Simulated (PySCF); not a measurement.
# C₃H₉NO₂Si₂: what the fields show

Input

```
{"job": {"kind": "nmr", "xc": "PBE0", "basis": "pcSseg-1"}, "charge": 0, "multiplicity": 1}
N      0.749522    -1.116586    -1.066970
Si     0.810121     0.524043    -0.555969
Si     2.584710     0.810763     0.895324
C     -0.834294     0.769512     0.403008
O     -1.183889     1.855803     0.788479
C     -1.709644    -0.469425     0.681067
C     -2.542986    -0.630814    -0.541903
O     -2.179507    -1.180204    -1.551546
H     -0.103112    -1.460744    -1.494390
H      1.549628    -1.525426    -1.521568
H      0.700873     1.546384    -1.614405
H      2.901136     2.225113     1.093262
H      2.358603     0.234042     2.224775
H      3.800217     0.181711     0.367092
H     -1.046184    -1.321646     0.814622
H     -2.329600    -0.285454     1.557017
H     -3.532591    -0.145043    -0.487804
```

Command:

```sh
OMP_NUM_THREADS=1 python probes_run.py task.json out
```

Geometry: GFN2-xTB.

These are results of PySCF 2.14.0, PBE0/pcSseg-1, SCF density, gas phase, non-relativistic, not measurements.

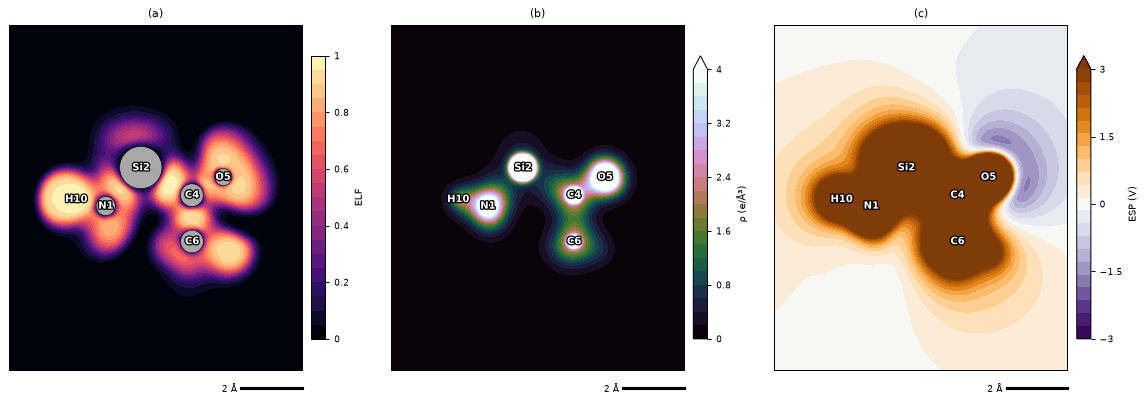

Figure 1. (a) electron localisation function; (b) electron density; (c) molecular electrostatic potential on the plane of atoms N1, Si2 and C4. Grey discs cover the atomic cores in the ELF map.

> Read the bonding off the picture.

- The plane passes through N, Si, C, O and H nuclei.
- C–O (1.20 Å): the density is about 3.3 e/Å³ at the midpoint; the ELF peaks at about 0.85 between the atoms: a multiple bond.
- Si–N (1.72 Å): ρ is about 1.1 e/Å³ halfway; the ELF peaks at about 0.90 between the atoms, as expected for a shared but strongly polarised pair.
- C–Si (1.92 Å): ρ is about 0.92 e/Å³ halfway; the ELF peaks at about 1 between the atoms (a covalent bond).
- N–H (1.01 Å): ρ is about 2.8 e/Å³ halfway; the ELF climbs to about 1 towards the hydrogen, as it does in any bond to H: a covalent bond by its length.
- C–C (1.54 Å): ρ at the midpoint is about 1.6 e/Å³; the ELF peaks at about 0.95 between the atoms; a covalent bond.
- The ELF also peaks beside O5, away from the bonds: lone-pair regions.
- In this plane, outside the dense part of the molecule, the potential is most negative (−1.6 V) near O5.

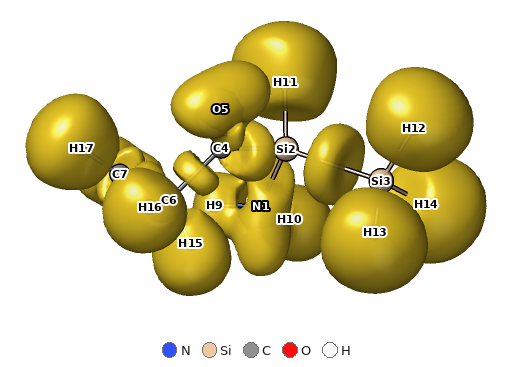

Figure 2. Isosurface of the ELF at 0.75 (yellow), seen from one side. Core shells and regions of very low density are left out.

> Describe the localisation domains.

The ELF exceeds this value in two regions between bonded C–C atoms (shared pairs), one region between bonded C–Si atoms (shared pairs), one region between bonded Si–Si atoms (shared pairs), seven regions around hydrogen nuclei, two regions on O in which the atom's valence shell and bonds are merged and one joined region spread over several atoms (H, N), in which their bonds and any lone pairs are merged. Profiles from the grid: C–C (1.49 Å): the ELF peaks at about 0.95 between the atoms: localised, covalent bonding.

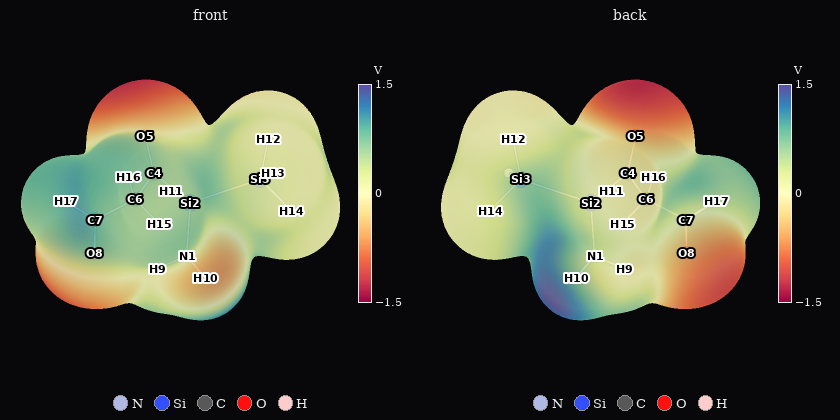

Figure 3. The electrostatic potential painted on the density surface at 0.001 e/bohr³, seen from the front and from behind; the colour scale runs from red (negative) to blue (positive).

> Describe the electrostatic potential map.

The most negative region (about −1.3 V) lies over O5, the most positive (about +1.4 V) over H10. O5 is a likely acceptor of a hydrogen bond.

Timing: the PBE0/pcSseg-1 NMR shielding run behind this (17 atoms in its input) took 67 s of wall time on one thread of Arm Neoverse N1, with a peak memory of 0.86 GiB. The host was shared with other jobs.
